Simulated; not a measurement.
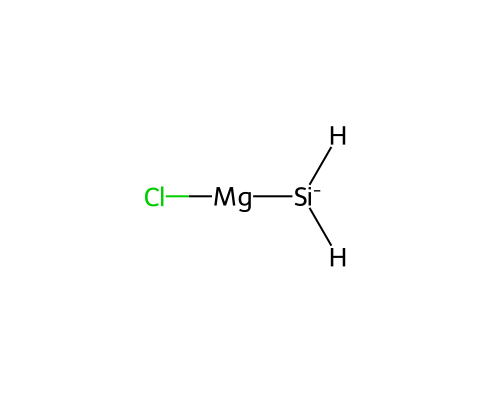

The drawing above gives the connectivity. State: charge −1, singlet. The computed structure is the end point of a PBE0-D4/def2-TZVPD optimisation. No frequency run is at hand to confirm it as a minimum.

What does the molecule look like in three dimensions?

It has 5 atoms: 1 chlorine, 2 hydrogen, 1 magnesium and 1 silicon (ClH2MgSi(-)). As SMILES it reads `[SiH2-][Mg][Cl]`. Among its groups: Si–H bond. Coordination: 1 Si trigonal pyramidal; 1 Mg linear.

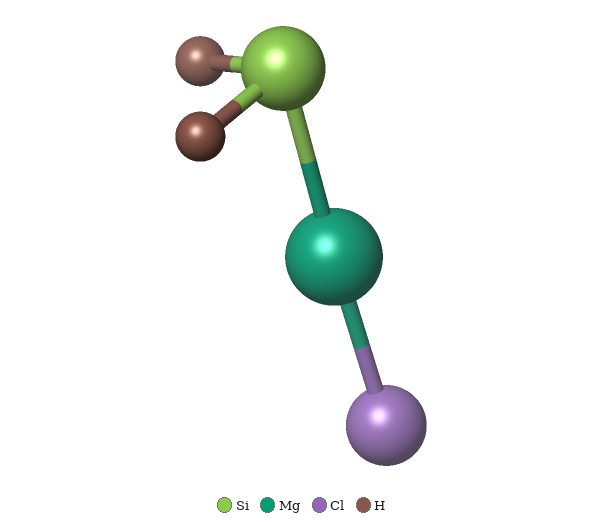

The PBE0-D4/def2-TZVPD relaxation behind this (5 atoms in its input) took 27 s of wall time on 2 threads of AMD EPYC 7B13. The host was shared, so the time is rough. The program was a development build.
